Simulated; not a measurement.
# Honeycomb GeSe monolayer in a perpendicular field

What dipole does a perpendicular field induce in the honeycomb GeSe monolayer, and does the gap follow? A positive field points along +c.

Program: an electronic-structure code. Level of theory: plane-wave DFT, PBE-D3(BJ), built-in PAW. Results are calculated unless marked as measured.

## Step 1: Starting point

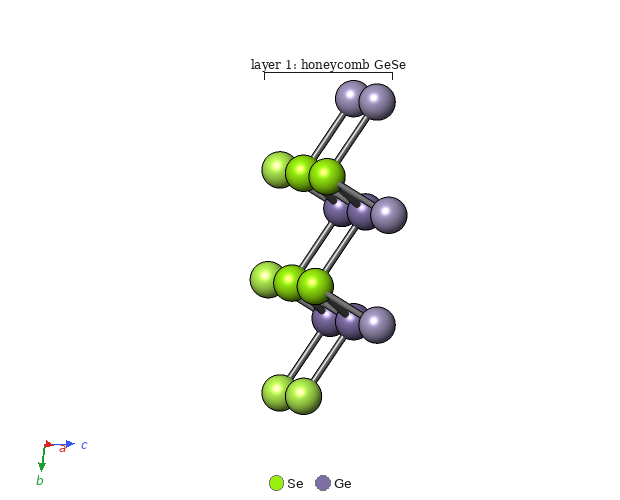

The starting structure, seen from the side, with the c axis across the page (selenium green, germanium purple). 2×2×1 cells are drawn. Some periodic images of atoms are drawn too.

The cell holds 2 atoms: 1 Se and 1 Ge. Its edges and angles: a = 3.670 Å, b = 3.670 Å, c = 33.950 Å, α = 90.0°, β = 90.0°, γ = 120.0°. Vacuum lies along c.

## Step 2: Relaxation

The starting cell is a guess, so the in-plane lattice and the atoms are relaxed first, with the slab cut off from its images along the normal.

The input, input.yaml:

```yaml
crystal:
  lattice:
    - [3.67, 0.0, 0.0]
    - [-1.835, 3.1783132319, 0.0]
    - [0.0, 0.0, 33.9500000013]
  atoms:
    - { symbol: Se, position: [0.6666666667, 0.3333333333, 0.4786450663] }
    - { symbol: Ge, position: [0.3333333333, 0.6666666667, 0.5213549337] }
  periodic: [true, true, false]
kpoints:
  mp_grid: { grid: [12, 12, 1] }
hamiltonian:
  xc: pbe
  dispersion: d3bj
scf:
  occupations: { method: fermi_dirac, width: 0.05 }
  convergence: { dr2_threshold: 1.0e-09 }
relax:
  f_tol: 0.004
  max_steps: 90
  cell: {}
output:
  write_potential: true
  write_density: true
  volumetric_format: npy
```

Started as:

```console
> dft run input.yaml --threads 2 --pin off --max-ram 3072MiB --backend cpu --events-out ev --progress --plain --runs-dir out
```

Numbers of over 12 decimals in the logs are rounded to 6 here.

Log:

```text
Warning: relax.cell: scf.convergence.dr2_threshold = 1e-9 eV is looser than the 1.52552392257e-10 eV advised for a relaxation that steers and ends on the stress (1e-10 eV for each atom of the cell: 2, times the square of relax.cell.stress_2d_tol = 0.05 N/m over 11.4 Å (the atoms' height at the walk's start and 5 Å past either face), 4.367e-2 GPa, over a crystal's default 0.05). What an SCF threshold leaves in a stress goes as its square root, and in the free energy as the threshold itself, and one threshold admits the most on a small cell: [figures from the program's tests cut] Set scf.convergence.dr2_threshold to 1.52552392257e-10 eV or tighter. [rest of the remark cut]
Engine: dft, x86_64-unknown-linux-gnu
Pseudopotentials: kind: paw
Pseudopotential: Se, paw, valence charge 16, recommended cutoff 420 eV (normal), Se.paw
Pseudopotential: Ge, paw, valence charge 14, recommended cutoff 420 eV (normal), Ge.paw
Functional definition: PBE
  parameter kappa = 0.804
  parameter beta = 0.066725
  exchange = pbe_x(kappa = kappa, mu = beta*pi^2/3)
  correlation = pbe_c(beta = beta)
Crystal: 2 atoms, lattice volume = 396.007 Å³
Basis set: ecut = 420 eV, 7709 PW (Γ), exchange–correlation on 50×50×480 points (8 copies of the dense FFT grid, shifted against one another)
Bands: 19, of which v1, the nominal top of the filled ones, is band 15 counted from 1 (14 counted from 0)
Symmetry: 6 space group operations
Space group: P3m1 (ITA 156), of the structure as read, at distance tolerance 7.3e-5 Å
k-points: 19 of 144 (time reversal used)
Non-local potential: Se, projectors of the file, l = 0: 2, l = 1: 2, l = 2: 3, l = 3: 1
Non-local potential: Ge, projectors of the file, l = 0: 2, l = 1: 2, l = 2: 3, l = 3: 1
PAW form: soft (Blöchl's): semilocal exchange-correlation on the pseudo side does not see the compensation charge
PAW one-centre angular grid: Se, 590 points (default); XC on 64 Gauss nodes
PAW one-centre angular grid: Ge, 590 points (default); XC on 64 Gauss nodes
Initial density: superposition of atomic densities (neutral atoms: chi_scale 0, normalization atom), corrected by the library's trained network
Initial wavefunctions: pseudopotential atomic-orbital guess
Functional: x = pbe(κ = 0.804, μ = 0.219515), c = pbe(β = 0.066725)
SCF iter   1: F=—  HF=-9764.815586 eV  |F-HF|=—  |Δ(HF+E_count)|=         —  Δρ=7.15e-4  dr2=8.06e-3  ethr=1.77e-3  ⟨swp⟩=10.1  Hψ=2349  notcnv=0
preconditioner: auto → Resta (q_TF=auto, 1.775 Å⁻¹)  ε∞=1.4  [insulator: Δε(μ)=2.321 eV  Ē_g=9.432 eV  σ=0.050 eV  W_gap=1.00  n_scr=18 (ndim 8)  ℏωp=5.9 eV  f_vac=0.832  D(μ)=0.00/eV (n_scr^D=0)  ε∞_Penn≈1.4  vacuum switching on, ρ_ref=6.5e-3 e/Å³]
SCF iter   2: F=—  HF=-9764.816101 eV  |F-HF|=—  |Δ(HF+E_count)|=   5.16e-4  Δρ=8.09e-4  dr2=1.55e-2  ethr=2.69e-5  ⟨swp⟩=3.9  Hψ=935  notcnv=0
SCF iter   3: F=—  HF=-9764.814859 eV  |F-HF|=—  |Δ(HF+E_count)|=   1.24e-3  Δρ=3.62e-4  dr2=3.42e-3  ethr=2.69e-5  ⟨swp⟩=2.7  Hψ=527  notcnv=0
SCF iter   4: F=—  HF=-9764.814813 eV  |F-HF|=—  |Δ(HF+E_count)|=   4.67e-5  Δρ=1.37e-4  dr2=3.05e-4  ethr=1.14e-5  ⟨swp⟩=1.8  Hψ=433  notcnv=0
SCF iter   5: F=—  HF=-9764.814889 eV  |F-HF|=—  |Δ(HF+E_count)|=   7.66e-5  Δρ=4.13e-5  dr2=1.26e-5  ethr=1.02e-6  ⟨swp⟩=2.3  Hψ=500  notcnv=0
SCF iter   6: F=—  HF=-9764.814917 eV  |F-HF|=—  |Δ(HF+E_count)|=   2.81e-5  Δρ=8.84e-6  dr2=3.90e-7  ethr=4.19e-8  ⟨swp⟩=2.8  Hψ=658  notcnv=0
SCF iter   7: F=—  HF=-9764.814930 eV  |F-HF|=—  |Δ(HF+E_count)|=   1.24e-5  Δρ=1.66e-6  dr2=1.80e-8  ethr=1.30e-9  ⟨swp⟩=3.0  Hψ=549  notcnv=0
SCF iter   8: F=—  HF=-9764.814930 eV  |F-HF|=—  |Δ(HF+E_count)|=   6.10e-8  Δρ=5.50e-7  dr2=1.01e-9  ethr=6.00e-11  ⟨swp⟩=3.0  Hψ=615  notcnv=0
SCF iter   9: F=-9764.814930 eV  HF=-9764.814930 eV  |F-HF|=2.00e-10  |Δ(HF+E_count)|=   2.82e-9  Δρ=2.04e-7  dr2=1.51e-10  ethr=3.33e-12  ⟨swp⟩=10.0  Hψ=2186  notcnv=0
SCF 1 converged in 9 iterations: F = -9764.814930 eV  dr2 = 1.51e-10
  greatest PAW one-centre occupation: 1.000 electrons in one spin orbital (limit 2), on the Se atom at site 0 (counted from 0), in its partial waves of l = 2
relax step   1: F+E_penalty+E_count = -9764.81492980 eV  Δ(F+E_penalty+E_count) = +0.000e0 eV  max|allowed force component| = 8.657e-2 eV/Å  Δτ_max = 0.0000 Å  P = -0.563 N/m  Ω = 396.007 Å³  fix = [c, alpha, beta]  reactions: c -0.000 N/m  (9 SCF iters, accepted)
Crystal: 2 atoms, lattice volume = 392.002 Å³
Basis set: ecut = 420 eV, 7565 PW (Γ), exchange–correlation on 50×50×480 points (8 copies of the dense FFT grid, shifted against one another)
Initial density: handed on by an earlier stage of this run
Initial wavefunctions: those handed on with the density
iter 1 solved again at ethr=4.07e-6 eV; its pass at ethr=3.10e-3 eV (dr2=1.22e-3 eV) is discarded
SCF iter   1: F=—  HF=-9764.818268 eV  |F-HF|=—  |Δ(HF+E_count)|=         —  Δρ=1.91e-4  dr2=1.10e-3  ethr=4.07e-6  ⟨swp⟩=3.6  Hψ=2315  notcnv=0
preconditioner: auto → Resta (q_TF=auto, 1.778 Å⁻¹)  ε∞=1.4  [insulator: Δε(μ)=2.323 eV  Ē_g=9.518 eV  σ=0.050 eV  W_gap=1.00  n_scr=18 (ndim 8)  ℏωp=5.9 eV  f_vac=0.832  D(μ)=0.00/eV (n_scr^D=0)  ε∞_Penn≈1.4  vacuum switching on, ρ_ref=6.6e-3 e/Å³]
SCF iter   2: F=—  HF=-9764.818568 eV  |F-HF|=—  |Δ(HF+E_count)|=   3.00e-4  Δρ=3.21e-4  dr2=3.47e-3  ethr=3.68e-6  ⟨swp⟩=2.3  Hψ=488  notcnv=0  recentre
SCF iter   3: F=—  HF=-9764.818138 eV  |F-HF|=—  |Δ(HF+E_count)|=   4.30e-4  Δρ=8.28e-5  dr2=6.38e-5  ethr=3.68e-6  ⟨swp⟩=2.1  Hψ=418  notcnv=0
SCF iter   4: F=—  HF=-9764.818150 eV  |F-HF|=—  |Δ(HF+E_count)|=   1.19e-5  Δρ=1.49e-5  dr2=8.79e-7  ethr=2.13e-7  ⟨swp⟩=2.6  Hψ=455  notcnv=0
SCF iter   5: F=—  HF=-9764.818162 eV  |F-HF|=—  |Δ(HF+E_count)|=   1.24e-5  Δρ=7.02e-6  dr2=1.31e-7  ethr=2.93e-9  ⟨swp⟩=3.3  Hψ=675  notcnv=0
SCF iter   6: F=—  HF=-9764.818163 eV  |F-HF|=—  |Δ(HF+E_count)|=   7.20e-8  Δρ=1.38e-6  dr2=1.12e-8  ethr=4.37e-10  ⟨swp⟩=2.6  Hψ=678  notcnv=0
SCF iter   7: F=-9764.818163 eV  HF=-9764.818163 eV  |F-HF|=1.25e-9  |Δ(HF+E_count)|=  1.44e-10  Δρ=4.08e-7  dr2=5.07e-10  ethr=3.33e-12  ⟨swp⟩=9.9  Hψ=2791  notcnv=0
SCF 2 converged in 7 iterations: F = -9764.818163 eV  dr2 = 5.07e-10
relax step   2: F+E_penalty+E_count = -9764.81816252 eV  Δ(F+E_penalty+E_count) = -3.233e-3 eV  max|allowed force component| = 3.430e-2 eV/Å  Δτ_max = 0.0028 Å  P = -0.255 N/m  Ω = 392.002 Å³  energy of the carried Pulay correction = +5.679e-5 eV  fix = [c, alpha, beta]  reactions: c -0.000 N/m  (7 SCF iters, accepted)
Crystal: 2 atoms, lattice volume = 385.182 Å³
Basis set: ecut = 420 eV, 7421 PW (Γ), exchange–correlation on 50×50×480 points (8 copies of the dense FFT grid, shifted against one another)
iter 1 solved again at ethr=1.65e-6 eV; its pass at ethr=3.10e-3 eV (dr2=4.95e-4 eV) is discarded
SCF iter   1: F=—  HF=-9764.819509 eV  |F-HF|=—  |Δ(HF+E_count)|=         —  Δρ=2.95e-4  dr2=5.87e-4  ethr=1.65e-6  ⟨swp⟩=3.3  Hψ=2437  notcnv=0
preconditioner: auto → Resta (q_TF=auto, 1.783 Å⁻¹)  ε∞=1.4  [insulator: Δε(μ)=2.253 eV  Ē_g=9.564 eV  σ=0.050 eV  W_gap=1.00  n_scr=18 (ndim 8)  ℏωp=6.0 eV  f_vac=0.831  D(μ)=0.00/eV (n_scr^D=0)  ε∞_Penn≈1.4  vacuum switching on, ρ_ref=6.6e-3 e/Å³]
SCF iter   2: F=—  HF=-9764.819325 eV  |F-HF|=—  |Δ(HF+E_count)|=   1.85e-4  Δρ=1.37e-4  dr2=6.35e-5  ethr=1.65e-6  ⟨swp⟩=2.1  Hψ=460  notcnv=0
SCF iter   3: F=—  HF=-9764.819345 eV  |F-HF|=—  |Δ(HF+E_count)|=   2.00e-5  Δρ=7.30e-5  dr2=1.08e-4  ethr=2.12e-7  ⟨swp⟩=2.9  Hψ=546  notcnv=0
SCF iter   4: F=—  HF=-9764.819337 eV  |F-HF|=—  |Δ(HF+E_count)|=   7.37e-6  Δρ=4.34e-5  dr2=4.16e-5  ethr=2.12e-7  ⟨swp⟩=2.1  Hψ=423  notcnv=0
SCF iter   5: F=—  HF=-9764.819335 eV  |F-HF|=—  |Δ(HF+E_count)|=   2.09e-6  Δρ=1.66e-5  dr2=5.84e-6  ethr=1.39e-7  ⟨swp⟩=1.5  Hψ=385  notcnv=0
SCF iter   6: F=—  HF=-9764.819332 eV  |F-HF|=—  |Δ(HF+E_count)|=   3.34e-6  Δρ=3.40e-6  dr2=1.76e-7  ethr=1.95e-8  ⟨swp⟩=2.1  Hψ=430  notcnv=0
SCF iter   7: F=—  HF=-9764.819345 eV  |F-HF|=—  |Δ(HF+E_count)|=   1.34e-5  Δρ=6.81e-7  dr2=4.11e-9  ethr=5.88e-10  ⟨swp⟩=2.4  Hψ=471  notcnv=0
SCF iter   8: F=-9764.819345 eV  HF=-9764.819345 eV  |F-HF|=2.26e-10  |Δ(HF+E_count)|=   4.59e-9  Δρ=1.21e-7  dr2=3.52e-11  ethr=3.33e-12  ⟨swp⟩=10.8  Hψ=2261  notcnv=0
SCF 3 converged in 8 iterations: F = -9764.819345 eV  dr2 = 3.52e-11
relax step   3: F+E_penalty+E_count = -9764.81934537 eV  Δ(F+E_penalty+E_count) = -1.183e-3 eV  max|allowed force component| = 5.141e-2 eV/Å  Δτ_max = 0.0093 Å  P = +0.064 N/m  Ω = 385.182 Å³  energy of the carried Pulay correction = +1.549e-4 eV  fix = [c, alpha, beta]  reactions: c +0.000 N/m  (8 SCF iters, accepted)
[...]
relax step   4: F+E_penalty+E_count = -9764.81961795 eV  Δ(F+E_penalty+E_count) = -2.726e-4 eV  max|allowed force component| = 3.661e-3 eV/Å  Δτ_max = 0.0040 Å  P = +0.001 N/m  Ω = 387.004 Å³  energy of the carried Pulay correction = +1.285e-4 eV  fix = [c, alpha, beta]  reactions: c +0.000 N/m  (7 SCF iters, accepted)
Initial wavefunctions: pseudopotential atomic-orbital guess (no wavefunctions were taken with the density)
iter 1 solved again at ethr=2.69e-7 eV; its pass at ethr=3.10e-3 eV (dr2=8.07e-5 eV) is discarded
SCF iter   1: F=—  HF=-9764.819465 eV  |F-HF|=—  |Δ(HF+E_count)|=         —  Δρ=5.02e-6  dr2=3.07e-8  ethr=2.69e-7  ⟨swp⟩=5.1  Hψ=3614  notcnv=0
eigensolver tolerance schedule: the retry pair's looser diagonalisation over-reported the residual by 2628.69 of it (diagonalisation noise at 0.30 of the residual, at the tolerance the schedule requests for it); recorded, not acted on — ethr = c·dr2/N_el stays at c = 1.0e-1
preconditioner: auto → Resta (q_TF=auto, 1.782 Å⁻¹)  ε∞=1.4  [insulator: Δε(μ)=2.288 eV  Ē_g=9.559 eV  σ=0.050 eV  W_gap=1.00  n_scr=18 (ndim 8)  ℏωp=6.0 eV  f_vac=0.832  D(μ)=0.00/eV (n_scr^D=0)  ε∞_Penn≈1.4  vacuum switching on, ρ_ref=6.6e-3 e/Å³]
SCF iter   2: F=—  HF=-9764.819489 eV  |F-HF|=—  |Δ(HF+E_count)|=   2.39e-5  Δρ=3.14e-6  dr2=2.94e-8  ethr=1.02e-10  ⟨swp⟩=4.1  Hψ=918  notcnv=0
SCF iter   3: F=—  HF=-9764.819489 eV  |F-HF|=—  |Δ(HF+E_count)|=   2.74e-8  Δρ=2.27e-6  dr2=1.46e-7  ethr=9.81e-11  ⟨swp⟩=2.5  Hψ=477  notcnv=0  recentre
SCF iter   4: F=—  HF=-9764.819489 eV  |F-HF|=—  |Δ(HF+E_count)|=   1.65e-8  Δρ=9.47e-7  dr2=5.13e-9  ethr=9.81e-11  ⟨swp⟩=2.5  Hψ=437  notcnv=0
SCF iter   5: F=-9764.819489 eV  HF=-9764.819489 eV  |F-HF|=2.53e-10  |Δ(HF+E_count)|=  3.57e-10  Δρ=1.80e-7  dr2=4.63e-11  ethr=3.33e-12  ⟨swp⟩=12.6  Hψ=2671  notcnv=0
SCF 5 converged in 5 iterations: F = -9764.819489 eV  dr2 = 4.63e-11
relax step   5: F+E_penalty+E_count = -9764.81948925 eV  Δ(F+E_penalty+E_count) = +1.287e-4 eV  max|allowed force component| = 3.714e-3 eV/Å  Δτ_max = 0.0000 Å  P = +0.002 N/m  Ω = 387.004 Å³  fix = [c, alpha, beta]  reactions: c +0.000 N/m  stress off target by 1.74e-3 N/m on what of the cell is left free  SCF on the basis re-selected at this cell (its energy is not comparable with the rows above)  (5 SCF iters)
basis re-selected at this cell: Δ(F+E_penalty+E_count) = +1.287e-4 eV, ΔP = +0.000 N/m vs the last step (what re-selecting the basis moved, of the pressure what is left beyond the Pulay correction that the steps carried, after the strain that the cell walked since its last selection, with what the two solves' SCF thresholds leave and, on support functions, any second-order correction that the steps lacked; it is no m [...]
SCF converged after 5 iterations
Free energy (F): -9764.819489 eV
Harris-Foulkes:  -9764.819489 eV  (|F-HF|=2.53e-10)
Internal energy: -9764.819489 eV  (E = F + TS)
E sigma→0 (E₀):  -9764.819489 eV
Fermi energy:    -4.655125 eV
--- Per-component energies (eV) ---
  E_band       = -925.003863
  E_kinetic    = 227.367418
  E_local      = -58322.718658  (includes V_loc(G=0)·N_el)
  E_nonlocal   = -180.719073
  E_hartree    = 28799.392577
  E_xc         = -178.918355
  E_vxc        = -161.325786  (∫ρ·V_xc dr)
  E_paw        = -3927.024151  (= ΣΔE_a)
  E_vpaw       = -86.392943  (= ΣTr[D̂ρ^β])
  E_aug_tail   = -0.000261  (compensation charges beyond the density's cutoff)
  E_ewald      = 23818.186618
  E_disp       = -0.385605  (pairwise vdW)
  E_smearing   = -0.000000  (= −TS)
  E_closure    = 0.000000  (closes the sum)
  Σ components = -9764.819489   (vs F -9764.819489, Δ=0.00e0)
--- Forces (eV/Å), atoms counted from 1 ---
  atom   1  Se     0.00000000     0.00000000    -0.00371439
  atom   2  Ge     0.00000000    -0.00000000     0.00371456
  max |Σ_I F_I| component: 1.73e-7 eV/Å
--- 2D stress c σ (N/m, compression-positive) ---
        0.001741      -0.000000      -0.000000
       -0.000000       0.001741       0.000000
       -0.000000       0.000000       0.000000
  P = ½ c Tr σ = 0.0017 N/m
--- Band table (eV; the first three rows and the last of 19) ---
  k-point 0: bands = [... 11 lower, -12.2076, -6.1318, -5.8061, -5.8061, -3.1501, -1.0821, -1.0821, -0.5285]
  k-point 1: bands = [... 11 lower, -12.1806, -6.5220, -6.0057, -5.9448, -2.7131, -1.3360 (-1.3360°), -0.9587, -0.3964]
  k-point 2: bands = [... 11 lower, -12.1346, -7.6026, -6.2791, -5.9334, -2.7307, -1.2327 (-1.2327°), -0.7191, -0.0405]
  k-point 18: bands = [... 11 lower, -13.0056, -9.5080, -7.8963, -6.7413, -3.3129, -1.2210, -0.4764, 2.7819]
  ° read free of the cell's end (the report's vacuum.weakly_bound_levels)
--- Relaxed structure (4 steps of the walk, 4 accepted, 1 SCFs on fresh bases) ---
  F+E_penalty+E_count = -9764.81948925 eV   max|allowed force component| = 3.714e-3 eV/Å   (the final SCF, on the basis selected at the relaxed cell)
  cell:  # Å, volume = 387.0040 Å³
    - [3.628044, -3.1053774700339825e-18, 0]
    - [-1.814022, 3.141978, 0]
    - [0, 0, 33.9500000013]
  atoms:
    - { symbol: Se, position: [0.666667, 0.333333, 0.478572] }
    - { symbol: Ge, position: [0.333333, 0.666667, 0.521428] }
```

Elapsed: 20 s, on 2 threads of Intel Xeon Platinum 8559C (Emerald Rapids), shared host; peak memory 0.66 GiB.

The steps of the relaxation:

```
step  energy less that of the first step (eV)  largest force component (eV/Å)  volume (Å³)
   1                                   0.0000                          0.0866       396.01
   2                                  -0.0032                          0.0343       392.00
   3                                  -0.0044                          0.0514       385.18
   4                                  -0.0047                          0.0037       387.00
  5*                                  -0.0046                          0.0037       387.00
```

Relaxation steps marked * repeat the geometry before them on a plane-wave basis chosen anew for their cell, so energy and pressure can jump there.

Forces are held to the 6 operations that the run works with; a distortion that breaks them can't arise in this run.

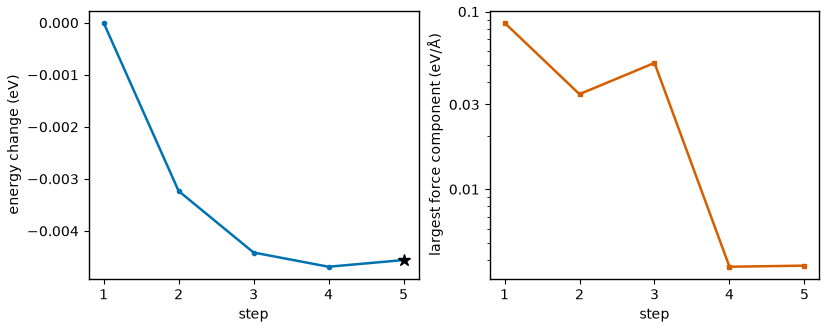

Energy and largest force along the relaxation. Stars mark steps on a basis chosen anew.

```
cell as run  before  after  change
      a (Å)   3.670  3.628  -1.1 %
      b (Å)   3.670  3.628  -1.1 %
```

Final coordinates:

```xyz
2
Lattice="3.6280 0.0000 0.0000 -1.8140 3.1420 0.0000 0.0000 0.0000 33.9500" Properties=species:S:1:pos:R:3
Se    1.8140    1.0473   16.2475
Ge    0.0000    2.0947   17.7025
```

Numbers from this step:

```
gap on the k-mesh : 2.288 eV
```

The lattice constant a goes from 3.670 to 3.628 Å.

(Part 1 of 2 ends here.)

[Logs are printed without paths, hosts, clocks, repeated set-up lines and the standing remarks that a program may print on its own settings, such as how far it seeks lower states.]

[Hosts, paths, dates, database ids (printed as entryN), source tags and the programs' standing remarks are cut or masked in the printed files.]

[Maps of the electrostatic potential energy from the program leave out the sawtooth potential of an applied field or a dipole correction, so their vacuum need not be flat; planar profiles and work functions include it.]
